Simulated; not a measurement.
# SiGeS3: what a guessed cell relaxes into

Where does this trial cell of SiGeS3 go when cell and atoms are let free?

Method: DFT PBE, scalar-relativistic, plane waves, PAW.

1 further run of the same task is left out (it didn't finish).

## (1) Starting point

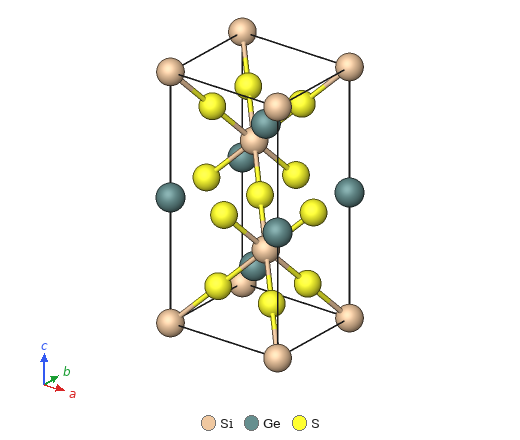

The starting structure, seen slightly off an axis (silicon light orange, germanium teal, sulfur yellow). Atoms on the faces are drawn again on the opposite ones. The cell drawn here is the conventional one.

Structure file:

```cif
data_structure
_symmetry_space_group_name_H-M 'P 1'
_symmetry_Int_Tables_number 1
_cell_length_a 4.8005
_cell_length_b 4.8005
_cell_length_c 4.8005
_cell_angle_alpha 83.617
_cell_angle_beta 83.617
_cell_angle_gamma 83.617
_cell_volume 108.71
loop_
_atom_site_label
_atom_site_type_symbol
_atom_site_fract_x
_atom_site_fract_y
_atom_site_fract_z
_atom_site_occupancy
Si1 Si 0.00000 0.00000 0.00000 1
Ge1 Ge 0.50000 0.50000 0.50000 1
S1 S 0.00000 0.00000 0.50000 1
S2 S 0.50000 0.00000 0.00000 1
S3 S 0.00000 0.50000 0.00000 1
```

Recipe of the guess: random cell by space group and Wyckoff sites (R-3m, No. 166). Lengths come from tabulated atomic sizes and are only a guess.

## (2) A first look at the guess

File input.yaml:

```yaml
crystal:
  lattice:
    - [3.20019537, 1.84763366, 3.06420241]
    - [-3.20019537, 1.84763366, 3.06420241]
    - [0.0, -3.69526732, 3.06420241]
  atoms:
    - { symbol: Si, position: [0.0, 0.0, 0.0] }
    - { symbol: Ge, position: [0.5, 0.5, 0.5] }
    - { symbol: S, position: [0.0, 0.0, 0.5] }
    - { symbol: S, position: [0.5, 0.0, 0.0] }
    - { symbol: S, position: [0.0, 0.5, 0.0] }
basis:
  ecutwfc: 420
kpoints:
  mp_grid: { grid: [6, 6, 6] }
hamiltonian:
  xc: pbe
scf:
  occupations: { method: gaussian, width: 0.1 }
  lower_state_search: "off"
output:
  forces: true
  stress: true
  eigenvalues: true
```

Command:

```bash
$ dft run input.yaml --threads 1 --pin off --max-ram 2560MiB --backend cpu --events-out ev --progress --plain --runs-dir out
```

The program printed, cut to the lines that bear on the results:

```text
[...]
SCF converged after 7 iterations
Free energy (F): -7635.377836 eV
[...]
E sigma→0 (E₀):  -7635.363393 eV
Entropy (-TS):   -0.028886 eV (-5.777 meV/atom)
Fermi energy:    5.880600 eV
[...]
--- Forces (eV/Å), atoms counted from 1 ---
  atom   1  Si     0.00000000    -0.00000000     0.00000000
  atom   2  Ge    -0.00000000    -0.00000000     0.00000000
  atom   3  S      0.00000000     0.00000000     0.00000000
  atom   4  S      0.00000000    -0.00000000    -0.00000000
  atom   5  S     -0.00000000     0.00000000    -0.00000000
[...]
--- Stress (GPa, compression-positive) ---
       -4.220864       0.000000       0.000000
       -0.000000      -4.220864      -0.000000
        0.000000       0.000000     -11.758289
  P = ⅓ Tr σ = -6.7333 GPa (-67.333 kbar)
--- Band table (eV; the first three rows and the last of 32) ---
  k-point 0: bands = ["-20.0077", "-19.9983", "-19.9983", "-19.9617", "-19.9617", "-8.5406", "-5.6308", "-5.6308", "-1.7359", "-0.3493", "0.1797", "0.1797", "2.3579", "3.7350", "3.7350", "4.0591", "5.3738", "5.3906", "5.3906", "7.6395", "9.2043", "9.2043", "10.2657"]
[...]
```

It took 9.6 s on 1 thread of Intel Xeon at 2.50GHz (Skylake/Cascade Lake), shared host; peak memory 0.41 GiB.

Read-out: pressure -6.7 GPa, largest force 0.00 eV/Å, gap on this mesh none (metal). A cheap, loose relaxation comes first.

(Continued in part 2 of 3.)
